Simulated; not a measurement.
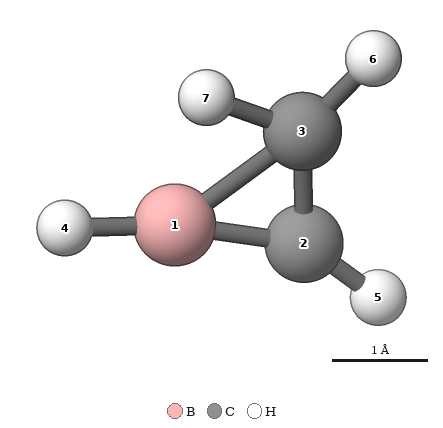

Fig. 1: The structure as given in the input (ball-and-stick view, seen at a tilt; atoms are numbered from 1 in the order of the input). Bond lengths as drawn: B–C 1.44 to 1.68 Å, B–H 1.19 Å, C–C 1.35 Å and C–H 1.09 to 1.16 Å.

**Run report: C2H4B (charge +1), nudged elastic band**

C2H4B, charge +1, computed with RKS PBE0-D4/def2-SVPD.

One setting was made poor on purpose. It belongs to a series of runs on one base structure; here: band between the two ends. Figures and captions count atoms from 1; the log counts them from 0 in places.

What the program printed
```
Engine: dft, x86_64-unknown-linux-gnu
Functional definition: PBE0
  parameter a = 0.25
  parameter kappa = 0.804
  parameter beta = 0.06672455060314922
  exchange = (1 - a)*pbe_x(kappa = kappa, mu = beta*pi^2/3) + a*exact_x
  correlation = pbe_c(beta = beta)
753 factors; their error is unknown
mean field evaluation 1: about -2792.7235 eV, gradient 5.2e1 eV
mean field evaluation 2: about -2790.7115 eV, gradient 5.8e1 eV
mean field evaluation 4: about -2799.6453 eV, gradient 2.5e0 eV
mean field evaluation 8: about -2799.6599 eV, gradient 1.1e-2 eV
mean field evaluation 16: about -2799.6475 eV, gradient 3.4e-5 eV
mean field -2799.64745122 eV, -102.8851461632 hartree, gradient 3.4e-5 eV, S^2 0.000000; 0 other end points of the search recorded, 0 dependent functions left out
the calculation of the forces begins
reference -2799.64747541 eV, -102.8851470521 hartree; 10, 10 occupied and 82, 82 virtual orbitals, 753 factors
753 factors; their error is unknown
mean field evaluation 32: about -2796.8014 eV, gradient 8.0e-5 eV
mean field -2796.80141025 eV, -102.7805560867 hartree, gradient 3.3e-5 eV, S^2 0.000000; 0 other end points of the search recorded, 0 dependent functions left out
[... from here on the field's lines of each further geometry are left out, up to the last ...]
NEB iter   1: max|band force component| = 2.391e1 eV/Å  barrier→ = 8.3680 eV  barrier← = 5.5315 eV  Δτ_max = 0.2000 Å  (302 SCF iters)
NEB iter   2: max|band force component| = 6.686e0 eV/Å  barrier→ = 4.8855 eV  barrier← = 2.0491 eV  Δτ_max = 0.2000 Å  (316 SCF iters)
NEB iter   3: max|band force component| = 3.972e0 eV/Å  barrier→ = 4.2681 eV  barrier← = 1.4316 eV  Δτ_max = 0.1974 Å  (316 SCF iters)
NEB iter   4: max|band force component| = 2.703e0 eV/Å  barrier→ = 4.0928 eV  barrier← = 1.2563 eV  Δτ_max = 0.1808 Å  (303 SCF iters)
NEB iter   5: max|band force component| = 1.971e0 eV/Å  barrier→ = 4.3398 eV  barrier← = 1.5033 eV  Δτ_max = 0.1995 Å  (299 SCF iters)
NEB iter   6: max|band force component| = 4.155e0 eV/Å  barrier→ = 4.4725 eV  barrier← = 1.6360 eV  Δτ_max = 0.0976 Å  (325 SCF iters)
NEB iter   7: max|band force component| = 3.232e0 eV/Å  barrier→ = 4.2858 eV  barrier← = 1.4493 eV  Δτ_max = 0.1016 Å  (285 SCF iters)
NEB iter   8: max|band force component| = 1.745e0 eV/Å  barrier→ = 4.2332 eV  barrier← = 1.3967 eV  Δτ_max = 0.0985 Å  (290 SCF iters)
NEB iter   9: max|band force component| = 1.795e0 eV/Å  barrier→ = 4.1580 eV  barrier← = 1.3215 eV  Δτ_max = 0.0498 Å  (281 SCF iters)
NEB iter  10: max|band force component| = 1.117e0 eV/Å  barrier→ = 3.9890 eV  barrier← = 1.1526 eV  Δτ_max = 0.0499 Å  (282 SCF iters)
NEB iter  11: max|band force component| = 5.737e-1 eV/Å  barrier→ = 3.9032 eV  barrier← = 1.0667 eV  Δτ_max = 0.0500 Å  (274 SCF iters)
NEB iter  12: max|band force component| = 5.306e-1 eV/Å  barrier→ = 3.8975 eV  barrier← = 1.0610 eV  Δτ_max = 0.0502 Å  (276 SCF iters)
NEB iter  13: max|band force component| = 6.191e-1 eV/Å  barrier→ = 3.9137 eV  barrier← = 1.0773 eV  Δτ_max = 0.0502 Å  (271 SCF iters)
NEB iter  14: max|band force component| = 6.717e-1 eV/Å  barrier→ = 3.8715 eV  barrier← = 1.0350 eV  Δτ_max = 0.0502 Å  (269 SCF iters)
NEB iter  15: max|band force component| = 9.731e-1 eV/Å  barrier→ = 3.8278 eV  barrier← = 0.9913 eV  Δτ_max = 0.0252 Å  (269 SCF iters)
NEB iter  16: max|band force component| = 8.692e-1 eV/Å  barrier→ = 3.8018 eV  barrier← = 0.9653 eV  Δτ_max = 0.0253 Å  (265 SCF iters)
NEB iter  17: max|band force component| = 8.404e-1 eV/Å  barrier→ = 3.7784 eV  barrier← = 0.9419 eV  Δτ_max = 0.0507 Å  (273 SCF iters)
NEB iter  18: max|band force component| = 8.317e-1 eV/Å  barrier→ = 3.7376 eV  barrier← = 0.9011 eV  Δτ_max = 0.1029 Å  (271 SCF iters)
NEB iter  19: max|band force component| = 8.798e-1 eV/Å  barrier→ = 3.6930 eV  barrier← = 0.8566 eV  Δτ_max = 0.0499 Å  (285 SCF iters)
NEB iter  20: max|band force component| = 5.155e-1 eV/Å  barrier→ = 3.7090 eV  barrier← = 0.8725 eV  Δτ_max = 0.0995 Å  (263 SCF iters)
NEB iter  21: max|band force component| = 5.708e-1 eV/Å  barrier→ = 3.6713 eV  barrier← = 0.8348 eV  Δτ_max = 0.0498 Å  (269 SCF iters)
NEB iter  22: max|band force component| = 5.031e-1 eV/Å  barrier→ = 3.6207 eV  barrier← = 0.7842 eV  Δτ_max = 0.0501 Å  (270 SCF iters)
NEB iter  23: max|band force component| = 1.172e0 eV/Å  barrier→ = 3.5666 eV  barrier← = 0.7301 eV  CI = image 5  Δτ_max = 0.0484 Å  (270 SCF iters)
NEB iter  24: max|band force component| = 6.469e-1 eV/Å  barrier→ = 3.6572 eV  barrier← = 0.8207 eV  CI = image 5  Δτ_max = 0.0515 Å  (270 SCF iters)
NEB iter  25: max|band force component| = 2.505e-1 eV/Å  barrier→ = 3.7028 eV  barrier← = 0.8664 eV  CI = image 5  Δτ_max = 0.0241 Å  (266 SCF iters)
NEB iter  26: max|band force component| = 2.303e-1 eV/Å  barrier→ = 3.6997 eV  barrier← = 0.8632 eV  CI = image 5  Δτ_max = 0.0100 Å  (271 SCF iters)
the calculation of the forces begins
reference -2796.67500626 eV, -102.7759108257 hartree; 10, 10 occupied and 82, 82 virtual orbitals, 753 factors
753 factors; their error is unknown
mean field -2795.95159045 eV, -102.7493257848 hartree, gradient 3.5e-5 eV, S^2 0.000000; 1 other end points of the search recorded, 0 dependent functions left out
the calculation of the forces begins
reference -2795.95161620 eV, -102.7493267313 hartree; 10, 10 occupied and 82, 82 virtual orbitals, 753 factors
NEB iter  27: max|band force component| = 8.355e-2 eV/Å  barrier→ = 3.6981 eV  barrier← = 0.8616 eV  CI = image 5  Δτ_max = 0.0000 Å  (510 SCF iters)
```

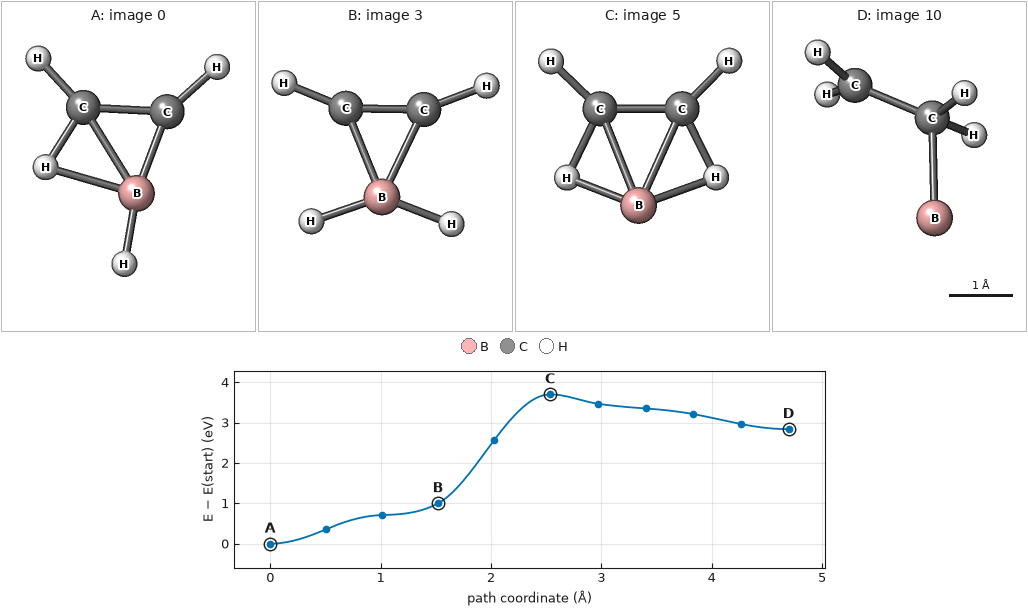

Fig. 2: Images of the last band (counted from 0; ball-and-stick, seen on its broad side) above the energy along the path; the line is a cubic interpolation that uses the forces. The highest image is number 5, 3.698 eV above the start and 0.862 eV above the end (the climbing image); the end lies 2.836 eV above the start. The path is 4.70 Å long. The band converged in 27 iterations.

```
Total energy: -2796.00276140 eV, -102.7512062827 hartree
Atom 0 at    -0.885218    -0.942785    -0.141004 Å, force    -0.021797     0.053716     0.015005 eV/Å
Atom 1 at     0.153097     0.396534    -0.603172 Å, force     0.053757    -0.023560     0.083891 eV/Å
Atom 2 at     0.327698     0.044721     0.656404 Å, force    -0.028880    -0.020997    -0.033161 eV/Å
Atom 3 at    -0.922628     0.082535    -1.106172 Å, force     0.026327    -0.015452    -0.013780 eV/Å
Atom 4 at     0.782671     0.871886    -1.362802 Å, force    -0.039056    -0.006606     0.013760 eV/Å
Atom 5 at     1.153285     0.103054     1.373924 Å, force    -0.027493     0.023843    -0.039857 eV/Å
Atom 6 at    -0.608906    -0.555954     1.182823 Å, force     0.037144    -0.010944    -0.025858 eV/Å
Dipole moment:     0.331521     0.270642     0.032238 e Å
this run last wrote the band of iteration 27 to [file]
```

The last band as extended XYZ (Å, eV, eV/Å)
```
7
Properties=species:S:1:pos:R:3:forces:R:3 image=0 energy=-2799.70079
B    -0.7808   -0.2258   -0.5456   -0.0036  -0.0016  -0.0015
C     0.4828    0.4575   -0.6449    0.0027   0.0010   0.0029
C     0.4043    0.0067    0.6236   -0.0004  -0.0013  -0.0010
H    -1.8457   -0.7334   -0.6736   -0.0006  -0.0001   0.0001
H     1.2326    1.0217   -1.1949    0.0011   0.0010  -0.0014
H     1.0524    0.0536    1.5101    0.0007   0.0010   0.0003
H    -0.5457   -0.5804    0.9252    0.0001   0.0000   0.0007
7
Properties=species:S:1:pos:R:3:forces:R:3 image=1 energy=-2799.34226
B    -0.7196   -0.2630   -0.3331   -0.0672   0.1277  -0.4778
C     0.5232    0.4637   -0.5996   -0.1401  -0.0668  -0.0101
C     0.5104    0.0502    0.6523   -0.4023  -0.2298   0.0575
H    -1.7178   -0.6035   -0.8555   -0.4254  -0.3096   0.2658
H     1.0180    0.9850   -1.4148    0.3988   0.1154   0.2705
H     1.0188   -0.0034    1.6228   -0.0338  -0.0088  -0.0261
H    -0.6329   -0.6291    0.9280    0.6700   0.3720  -0.0798
7
Properties=species:S:1:pos:R:3:forces:R:3 image=2 energy=-2798.99152
B    -0.6924   -0.3127   -0.1446   -0.0163   0.0232  -0.0368
C     0.5660    0.4885   -0.5885    0.0135  -0.0066   0.0643
C     0.6688    0.1383    0.6230   -0.0154  -0.0075  -0.0366
H    -1.5518   -0.4798   -0.9580   -0.0362  -0.0359   0.0236
H     0.8626    0.9575   -1.5235    0.0251   0.0249  -0.0481
H     1.0398   -0.0082    1.6345    0.0087  -0.0082   0.0444
H    -0.8930   -0.7835    0.9571    0.0206   0.0101  -0.0108
7
Properties=species:S:1:pos:R:3:forces:R:3 image=3 energy=-2798.69968
B    -0.7067   -0.4583   -0.0405    0.2176   0.8284   0.2207
C     0.4739    0.4655   -0.5848    0.6838   0.1864   0.0264
C     0.6296    0.1289    0.6097    0.6260   0.2072  -0.0941
H    -1.2529   -0.2486   -1.0866   -0.6314  -0.6526   0.1329
H     0.7117    0.9193   -1.5342   -0.1652   0.0881  -0.3847
H     1.1091    0.0415    1.5718   -0.0540  -0.1310   0.4076
H    -0.9646   -0.8482    1.0646   -0.6769  -0.5265  -0.3089
7
Properties=species:S:1:pos:R:3:forces:R:3 image=4 energy=-2797.13873
B    -0.7642   -0.6789   -0.0899    0.8245   2.0109   0.4584
C     0.2981    0.4165   -0.5868    1.0666   0.1091   0.1252
C     0.4610    0.0763    0.6221    0.9556   0.1939  -0.2687
H    -1.0858   -0.0791   -1.1208   -1.2190  -1.1755  -0.0791
H     0.7464    0.9009   -1.4394   -0.2869   0.1675  -0.6201
H     1.1279    0.0783    1.4695   -0.1048  -0.1778   0.6379
H    -0.7835   -0.7141    1.1451   -1.2361  -1.1282  -0.2535
7
Properties=species:S:1:pos:R:3:forces:R:3 image=5 energy=-2796.00274
B    -0.8852   -0.9428   -0.1410   -0.0218   0.0537   0.0150
C     0.1531    0.3965   -0.6032    0.0538  -0.0236   0.0839
C     0.3277    0.0447    0.6564   -0.0289  -0.0210  -0.0332
H    -0.9226    0.0825   -1.1062    0.0263  -0.0155  -0.0138
H     0.7827    0.8719   -1.3628   -0.0391  -0.0066   0.0138
H     1.1533    0.1031    1.3739   -0.0275   0.0238  -0.0399
H    -0.6089   -0.5560    1.1828    0.0371  -0.0109  -0.0259
7
Properties=species:S:1:pos:R:3:forces:R:3 image=6 energy=-2796.23491
B    -0.8596   -1.2872   -0.3143   -0.0445  -0.3111  -0.1061
C     0.0730    0.4524   -0.5710   -0.0435  -0.0057   0.0243
C     0.2671    0.0135    0.6790   -0.0628  -0.0045   0.0099
H    -0.9036    0.2674   -1.1091    0.0146   0.1705  -0.0240
H     0.7911    0.9898   -1.2013    0.0650  -0.0230   0.0913
H     1.1744    0.1152    1.2859    0.0392   0.0539  -0.1137
H    -0.5423   -0.5511    1.2309    0.0321   0.1198   0.1183
7
Properties=species:S:1:pos:R:3:forces:R:3 image=7 energy=-2796.35147
B    -0.6086   -1.4997   -0.6053    0.0783  -0.0924  -0.0916
C    -0.0086    0.5071   -0.5110   -0.0224  -0.0072   0.0099
C     0.2285   -0.0113    0.7109   -0.0174   0.0136   0.0154
H    -1.0091    0.4542   -0.9940   -0.0426   0.0775   0.0394
H     0.7464    1.0474   -1.0922    0.0210  -0.0549   0.0077
H     1.2008    0.0603    1.2095    0.0126  -0.0080  -0.0378
H    -0.5493   -0.5580    1.2822   -0.0295   0.0714   0.0570
7
Properties=species:S:1:pos:R:3:forces:R:3 image=8 energy=-2796.49056
B    -0.4021   -1.4191   -0.9994    0.1130   0.0833  -0.3270
C    -0.0639    0.4357   -0.4664   -0.0177  -0.1194   0.0010
C     0.2155   -0.0110    0.7858   -0.0263   0.0425   0.0904
H    -1.1073    0.4770   -0.8497   -0.0662   0.0274   0.1218
H     0.6613    1.0156   -1.0540   -0.0014  -0.1911  -0.0437
H     1.2147    0.0903    1.2192    0.0167   0.0384   0.0129
H    -0.5182   -0.5885    1.3644   -0.0182   0.1191   0.1446
7
Properties=species:S:1:pos:R:3:forces:R:3 image=9 energy=-2796.73863
B    -0.1868   -1.2329   -1.3245    0.1261   0.1940  -0.3066
C    -0.1109    0.3249   -0.4487   -0.0191  -0.1599  -0.0061
C     0.2020   -0.0248    0.8420   -0.0134   0.0162   0.0671
H    -1.1809    0.4243   -0.7376   -0.0539  -0.0158   0.1160
H     0.5772    0.9617   -1.0330   -0.0102  -0.1978  -0.0500
H     1.2088    0.1277    1.2417    0.0115   0.0147   0.0121
H    -0.5094   -0.5809    1.4600   -0.0410   0.1487   0.1675
7
Properties=species:S:1:pos:R:3:forces:R:3 image=10 energy=-2796.86431
B     0.0158   -1.0354   -1.5800   -0.0008  -0.0020  -0.0016
C    -0.1603    0.2329   -0.4283    0.0005  -0.0009  -0.0101
C     0.1912   -0.0511    0.8756    0.0027  -0.0074   0.0015
H    -1.2405    0.3416   -0.6622    0.0012   0.0011   0.0016
H     0.5089    0.9001   -1.0116   -0.0020   0.0038   0.0022
H     1.2180    0.0863    1.2283    0.0013   0.0025   0.0023
H    -0.5331   -0.4744    1.5782   -0.0029   0.0028   0.0041
```

The run was set up as follows.

Input
```yaml
crystal:
  periodic: [false, false, false]
  atoms:
    - { symbol: B, position_ang: [-0.780762, -0.225807, -0.545644] }
    - { symbol: C, position_ang: [0.482821, 0.457527, -0.644919] }
    - { symbol: C, position_ang: [0.404308, 0.006743, 0.62364] }
    - { symbol: H, position_ang: [-1.845686, -0.733423, -0.67357] }
    - { symbol: H, position_ang: [1.232584, 1.021719, -1.194855] }
    - { symbol: H, position_ang: [1.052397, 0.053612, 1.510112] }
    - { symbol: H, position_ang: [-0.545663, -0.580381, 0.925236] }
total_charge: 1
basis:
  gaussian: { orbitals: def2-SVPD }
hamiltonian:
  xc: pbe0
  dispersion: d4
neb:
  order_check: false
  images: 9
  f_tol: 0.2
  max_iterations: 60
  final_atoms:
    - { symbol: B, position_ang: [0.01583609, -1.03542643, -1.5800067] }
    - { symbol: C, position_ang: [-0.16032106, 0.23293145, -0.42829335] }
    - { symbol: C, position_ang: [0.19119972, -0.05113769, 0.87556814] }
    - { symbol: H, position_ang: [-1.24046108, 0.34161099, -0.66215023] }
    - { symbol: H, position_ang: [0.50889077, 0.9001006, -1.01160795] }
    - { symbol: H, position_ang: [1.21798288, 0.0862828, 1.22827023] }
    - { symbol: H, position_ang: [-0.53312834, -0.4743717, 1.57821986] }
  initial_path:
    images:
      - { positions_ang: [[-0.780762, -0.225807, -0.545644], [0.482821, 0.457527, -0.644919], [0.404308, 0.006743, 0.62364], [-1.845686, -0.733423, -0.67357], [1.232584, 1.021719, -1.194855], [1.052397, 0.053612, 1.510112], [-0.545663, -0.580381, 0.925236]] }
      - { positions_ang: [[-0.82938424, -0.27969686, -0.45904898], [0.41475055, 0.41779163, -0.6302084], [0.39592237, -0.00392117, 0.64412433], [-1.66015242, -0.5905751, -0.81744169], [1.12741478, 0.97506276, -1.21826592], [1.0791824, 0.07506397, 1.48714235], [-0.52773444, -0.59373524, 0.99369831]] }
      - { positions_ang: [[-0.87800648, -0.33358671, -0.37245397], [0.3466801, 0.37805626, -0.6154978], [0.38753673, -0.01458534, 0.66460866], [-1.47461884, -0.44772719, -0.96131338], [1.02224556, 0.92840651, -1.24167684], [1.1059678, 0.09651594, 1.4641727], [-0.50980587, -0.60708947, 1.06216062]] }
      - { positions_ang: [[-0.92662872, -0.38747657, -0.28585895], [0.27860965, 0.33832089, -0.6007872], [0.3791511, -0.02524951, 0.68509299], [-1.28908526, -0.30487929, -1.10518507], [0.91707634, 0.88175027, -1.26508776], [1.1327532, 0.11796792, 1.44120305], [-0.49187731, -0.62044371, 1.13062292]] }
      - { positions_ang: [[-0.97525096, -0.44136643, -0.19926393], [0.2105392, 0.29858552, -0.58607659], [0.37076546, -0.03591367, 0.70557732], [-1.10355168, -0.16203139, -1.24905676], [0.81190711, 0.83509402, -1.28849868], [1.1595386, 0.13941989, 1.4182334], [-0.47394874, -0.63379794, 1.19908523]] }
      - { positions_ang: [[-1.0238732, -0.49525629, -0.11266892], [0.14246875, 0.25885015, -0.57136599], [0.36237983, -0.04657784, 0.72606166], [-0.9180181, -0.01918349, -1.39292845], [0.70673789, 0.78843778, -1.3119096], [1.18632401, 0.16087186, 1.39526375], [-0.45602018, -0.64715218, 1.26754754]] }
      - { positions_ang: [[-0.81593134, -0.60329032, -0.40613647], [0.08191079, 0.25366641, -0.54275146], [0.32814381, -0.04748981, 0.75596295], [-0.98250669, 0.05297541, -1.2467728], [0.66716847, 0.81077034, -1.25184927], [1.19265578, 0.14595405, 1.36186505], [-0.47144181, -0.61259608, 1.32968201]] }
      - { positions_ang: [[-0.60798948, -0.71132435, -0.69960403], [0.02135283, 0.24848267, -0.51413693], [0.29390779, -0.04840178, 0.78586425], [-1.04699529, 0.1251343, -1.10061716], [0.62759904, 0.83310291, -1.19178894], [1.19898755, 0.13103624, 1.32846635], [-0.48686344, -0.57803999, 1.39181647]] }
      - { positions_ang: [[-0.40004762, -0.81935838, -0.99307159], [-0.03920513, 0.24329893, -0.48552241], [0.25967177, -0.04931375, 0.81576555], [-1.11148388, 0.1972932, -0.95446152], [0.58802962, 0.85543547, -1.13172861], [1.20531933, 0.11611843, 1.29506764], [-0.50228507, -0.54348389, 1.45395093]] }
      - { positions_ang: [[-0.19210577, -0.92739241, -1.28653914], [-0.09976309, 0.23811519, -0.45690788], [0.22543575, -0.05022572, 0.84566684], [-1.17597248, 0.26945209, -0.80830588], [0.5484602, 0.87776803, -1.07166828], [1.2116511, 0.10120061, 1.26166894], [-0.5177067, -0.5089278, 1.5160854]] }
      - { positions_ang: [[0.01583609, -1.03542643, -1.5800067], [-0.16032106, 0.23293145, -0.42829335], [0.19119972, -0.05113769, 0.87556814], [-1.24046108, 0.34161099, -0.66215023], [0.50889077, 0.9001006, -1.01160795], [1.21798288, 0.0862828, 1.22827023], [-0.53312834, -0.4743717, 1.57821986]] }
```

Run as:
```bash
dft run input.yaml --threads 2 --pin off --max-ram 3072MiB --backend cpu --events-out ev --progress --plain --runs-dir out
```

Results in brief

| quantity | value |
| --- | --- |
| outcome | converged |
| highest image above the start | 3.698 eV |
| highest image above the end | 0.862 eV |
| hardware | 2 threads of Intel Xeon (Sapphire Rapids), 16 GiB of memory available, shared host |
| wall time | 2.9 min (CPU time 5.5 min) |
| peak memory | 0.17 GiB |

Notes

A deliberately poor setting: loose force. Whether the highest image is a saddle point, and of what order, was not checked.
